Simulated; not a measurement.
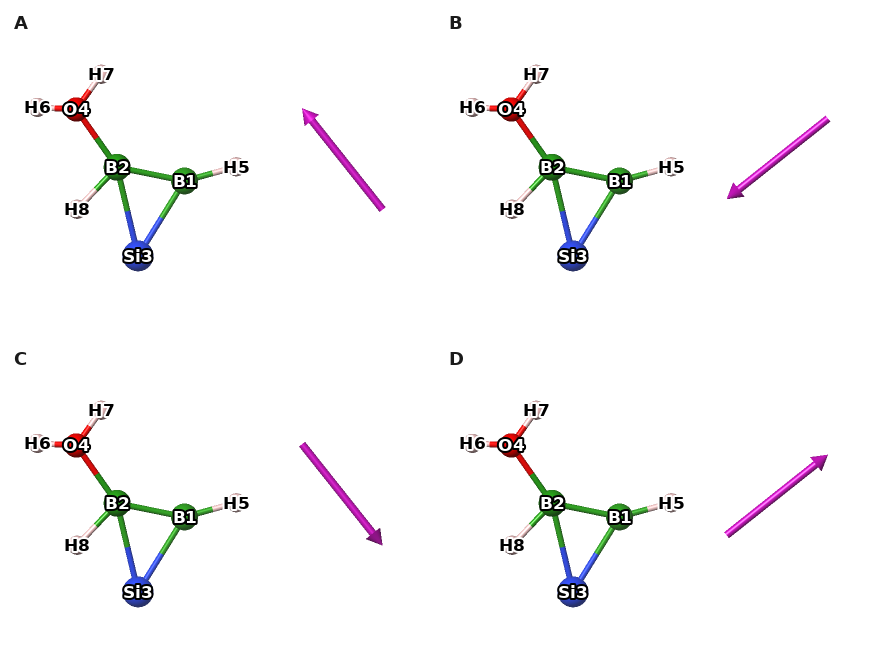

The same molecule four times, each with an arrow. Computed geometry: PBE0-D4/def2-TZVP optimisation. No frequency run is at hand to confirm it as a minimum. Method: RKS PBE0-D4/def2-TZVP.

Which arrow points along the dipole moment, from the negative to the positive end?

Answer. A. The dipole moment is 6.79 D; it points from the side of Si3 to the side of H6 (the outermost atoms at the two ends).

Run time: the PBE0-D4/def2-TZVP run behind this (8 atoms in its input) took 32 s of wall time on 2 threads of Arm Neoverse V2. The host was shared, so the time is rough. The program was a development build.
